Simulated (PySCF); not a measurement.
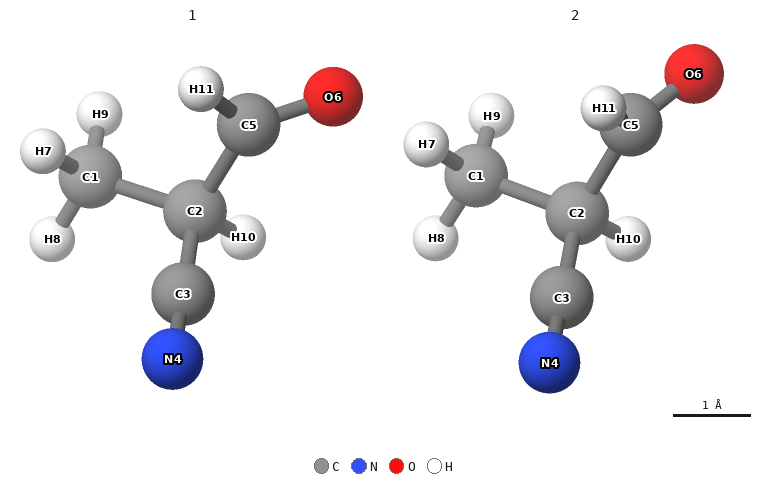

Two geometries of C4H5NO, drawn at one scale. One is the start of a relaxation, the other its converged end. Style: ball-and-stick. Shown at a tilt.

These are results of PBE0-D3(BJ)/def2-SVP geometry optimisation, gas phase in PySCF 2.14.0, density-fitted response routines, not measurements. 

> Which one is relaxed?

Structure 2 is the relaxed one. The start comes from GFN2-xTB. Over 11 geometry steps the energy falls by 1.45 kcal/mol. The largest force component goes from 1.6 to 0.017 eV/Å. The forces were under the threshold at step 8 (counted from 0), but the run went on from there. The atom that moves furthest after the best rigid fit is O6 (0.51 Å). By element the largest moves are O 0.51 Å, H 0.45 Å, N 0.11 Å, C 0.08 Å. Near-neighbour distances that change, for instance: C3–N4 1.142 → 1.157 Å, C5–H11 1.106 → 1.120 Å, C2–C3 1.446 → 1.460 Å, C1–H7 1.088 → 1.100 Å. Among the angles between lasting bonds that change: C3–C2–C5 107.5° → 110.4°, C5–C2–H10 109.1° → 106.7°, C2–C5–O6 124.6° → 122.6°. Among other motions, groups turn about C2–C5 by about 30°.

The PBE0-D3(BJ)/def2-SVP geometry optimisation behind this (11 atoms in its input) took 69 s on one thread (processor not recorded).
